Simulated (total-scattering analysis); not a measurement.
# Pair distribution function of liquid CdTe

600 atoms of liquid CdTe at 1800 K were simulated by classical molecular dynamics, Stillinger-Weber Cd-Te potential (Wang, Stroud and Markworth, Phys. Rev. B 40, 3129 (1989)). The density is 5.60 g/cm³, the mean pressure 1.5 GPa at fixed volume. All curves are averages over 8.0 ps. How it was made: 600 atoms placed at random at 5.6 g/cm³, melted at 2500 K for 8 ps, cooled at 100 K/ps. Whether it lies above its melting point isn't tested.

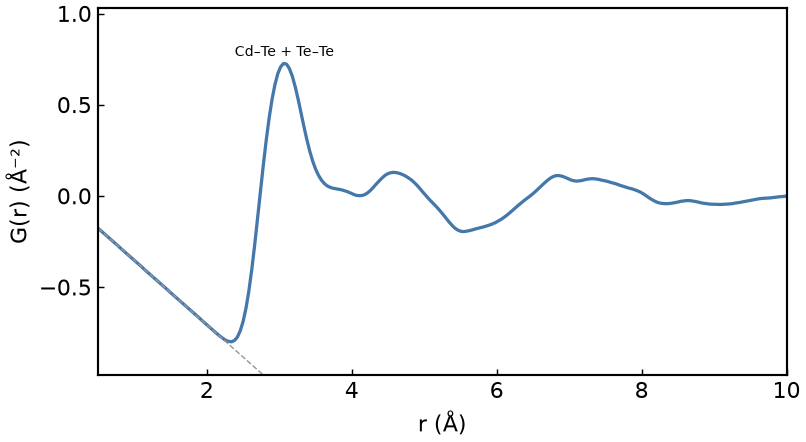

Here the peak at 3.07 Å comes mainly from Cd–Te and Te–Te pairs together. The dashed line is −4πρ₀r, with 0.0281 atoms per Å³; G(r) runs along it at small r, where there are no pairs. The curve includes the broadening of a measurement up to Q = 20 Å⁻¹ with a Lorch window. It is the one for X-rays.

Run time: 85 s on 1 thread of Arm Neoverse V2, shared host (LAMMPS, dynamics of 70169 steps in all, CdTe, 600 atoms).
